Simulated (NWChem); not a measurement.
## Single-point calculation of C₂H₄F₂ (charge +1)

System: C₂H₄F₂, charge +1, multiplicity 2.
Method: B3LYP/6-31G*, UKS (NWChem 7.3.0).

The run did not end well. The geometry is that of the parent species in another charge or spin state. The geometry comes from this level: PBE0-D4/def2-TZVP.

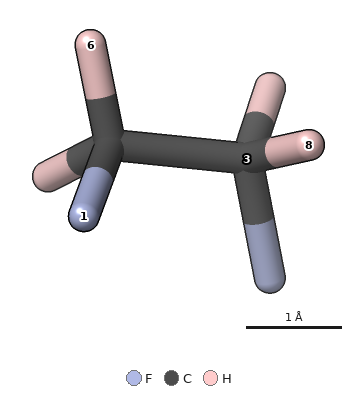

Fig. 1: The structure (stick view, seen at a tilt; atoms are numbered from 1 in the order of the input). Bond lengths as drawn: C–C 1.50 Å, C–F 1.38 Å and C–H 1.09 to 1.10 Å.

### Input
```python
from ase import Atoms
from ase.calculators.nwchem import NWChem

molecule = Atoms(['F', 'C', 'C', 'F', 'H', 'H', 'H', 'H'], positions=[
    [-1.312370, 0.775570, 0.874010],
    [-0.115750, 0.716060, 0.193200],
    [0.217900, -0.696080, -0.177380],
    [-0.618130, -1.153280, -1.172850],
    [-0.201180, 1.337840, -0.702830],
    [0.670250, 1.117960, 0.841860],
    [1.248900, -0.742470, -0.544780],
    [0.110390, -1.355610, 0.688780],
])

calc = NWChem(
    label='work',
    theory='dft',
    memory='2200 mb',
    basis='6-31G*',
    basispar='spherical bse',
    charge=1,
    dft={'xc': 'b3lyp', 'mult': '2', 'grid': 'xfine', 'convergence': 'energy 1e-08', 'iterations': '100', 'mulliken': None},
    task='energy',
)
molecule.calc = calc

print("Total energy (eV):", round(molecule.get_potential_energy(), 6))
```

### File work.nwi
```
title "work"

permanent_dir work

scratch_dir work

start work

geometry units angstrom nocenter noautosym noautoz
  F  -1.3123700000000000e+00 7.7556999999999998e-01 8.7400999999999995e-01
  C  -1.1575000000000001e-01 7.1606000000000003e-01 1.9320000000000001e-01
  C  2.1790000000000001e-01 -6.9608000000000003e-01 -1.7738000000000001e-01
  F  -6.1812999999999996e-01 -1.1532800000000001e+00 -1.1728499999999999e+00
  H  -2.0118000000000000e-01 1.3378399999999999e+00 -7.0282999999999995e-01
  H  6.7025000000000001e-01 1.1179600000000001e+00 8.4186000000000005e-01
  H  1.2488999999999999e+00 -7.4246999999999996e-01 -5.4478000000000004e-01
  H  1.1039000000000000e-01 -1.3556100000000000e+00 6.8877999999999995e-01
end

charge 1

memory 2200 mb

basis spherical bse noprint
   * library 6-31G*
end

dft
  xc b3lyp
  mult 2
  grid xfine
  convergence energy 1e-08
  iterations 100
  mulliken
end

task dft energy
```

Machine: 1 thread of Intel Xeon @ 2.50GHz (Skylake/Cascade Lake), 12 GiB of memory available, shared host.

Command:
```bash
export ASE_NWCHEM_COMMAND="nwchem PREFIX.nwi > PREFIX.nwo"
python run.py
```

### Outcome

- outcome: stopped at the time limit
- basis functions: 64
- wall time: 3.3 min
- peak memory: 0.077 GiB

### Diagnosis

The run was cut off by its time limit, so the output is incomplete.
